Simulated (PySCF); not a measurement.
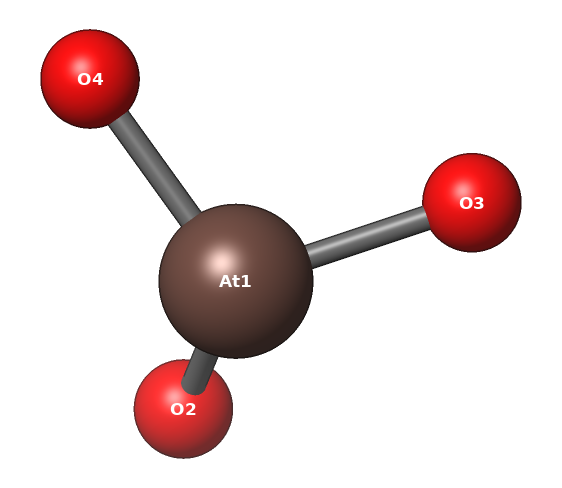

Atoms carry their numbers in the input. Charge −1, singlet. The geometry was computed by an optimisation with PBE0/def2-SVPD with core potentials.

Give these bond angles: O2–At1–O3.

```json
{"angle": "O2–At1–O3", "degrees": "107.4"}
```

Time and hardware: the run behind this (4 atoms in its input) needed 18 s (wall time) on 4 threads (processor not recorded).
